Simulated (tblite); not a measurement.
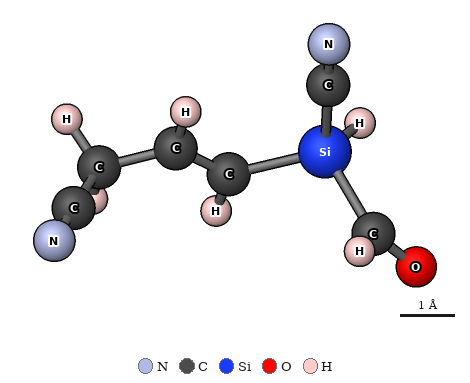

Figure 1. The structure as given in the input (ball-and-stick view, seen at a tilt). Bond lengths as drawn: C–C 1.33 to 1.50 Å, C–H 1.08 to 1.11 Å, C–N 1.14 to 1.15 Å, C–O 1.20 Å, C–Si 1.87 to 1.93 Å and H–Si 1.46 Å.

## Frequency calculation of C₆H₆N₂OSi

- system: C₆H₆N₂OSi
- method: GFN2-xTB harmonic vibrations, gas phase (tblite 0.8.0)

It belongs to a series of runs on one base structure; here: H on C replaced by CH2CN.

### The input
```
{"job": {"kind": "ir", "xc": "GFN2-xTB", "basis": "xTB"}, "charge": 0, "multiplicity": 1}
N      3.008908     2.549290    -0.394135
C      2.789049     1.439932    -0.234969
C      2.489073     0.039816    -0.041751
C      1.050322    -0.118267     0.358862
C      0.125185    -0.685376    -0.407555
Si    -1.683002    -0.885269     0.070423
C     -1.854482    -0.204748     1.802880
N     -1.935440     0.215202     2.865383
C     -2.750901     0.282426    -1.032258
O     -3.505592    -0.119082    -1.877748
H      3.145950    -0.342517     0.746333
H      2.698346    -0.491799    -0.974488
H      0.795604     0.282213     1.331245
H      0.424156    -1.066683    -1.378538
H     -2.167684    -2.262514     0.028898
H     -2.637091     1.376321    -0.873995
```

The first line tells a small driver script what to run in tblite; the rest is the geometry in Å.

Run as:
```bash
OMP_NUM_THREADS=1 python <driver script> task.json out
```

### The program's output
```
mode    cm-1     km/mol
  1      19.3      4.62
  2      34.9      6.02
  3      51.5      3.04
  4      68.4      5.03
  5      74.7      9.89
  6     111.0      9.07
  7     167.1     11.52
  8     227.5      3.63
  9     250.7      7.78
 10     288.1      6.35
 11     320.1      3.90
 12     334.5      0.16
 13     376.9      3.07
 14     402.7     16.19
 15     524.3     10.65
 16     582.2     39.72
 17     602.1    103.56
 18     648.5    116.66
 19     672.2     12.61
 20     726.1     10.66
 21     753.0      5.50
 22     807.6    137.44
 23     917.1     22.65
 24     978.9     11.61
 25    1015.6     13.09
 26    1065.3      5.09
 27    1108.0      2.79
 28    1216.1     23.02
 29    1266.5      9.98
 30    1301.0      1.22
 31    1351.7     38.88
 32    1408.4      9.60
 33    1660.4     91.44
 34    1749.3    269.26
 35    2290.5    240.96
 36    2349.9     30.51
 37    2414.5    222.07
 38    2700.4    109.33
 39    2946.3      5.97
 40    2964.3      7.70
 41    3018.6     20.06
 42    3066.9     23.56
```

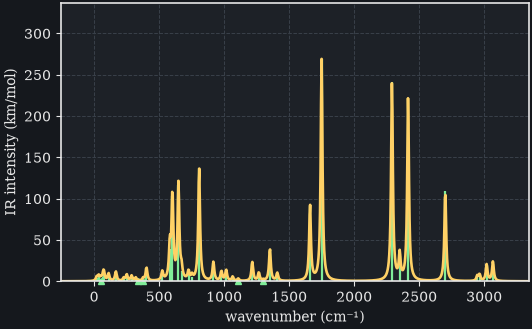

Figure 2. Harmonic infrared spectrum, unscaled: sticks (degenerate modes added up, dark ones marked on the axis) with a Lorentzian envelope of 16 cm⁻¹ full width, scaled to the tallest stick. 42 modes from 19 to 3067 cm⁻¹, none imaginary. The strongest line is at 1749 cm⁻¹ (269 km/mol).

### Summary

| quantity | value |
| --- | --- |
| outcome | converged |
| total energy | −744.7519 eV |
| zero-point energy | 64.0920 kcal/mol |
| hardware | 1 CPU thread, shared host |
| wall time | 1.9 s |
| peak memory | 0.18 GiB |

Hardware: one thread of Intel Xeon at 2.5 GHz. The machine was shared with other jobs.
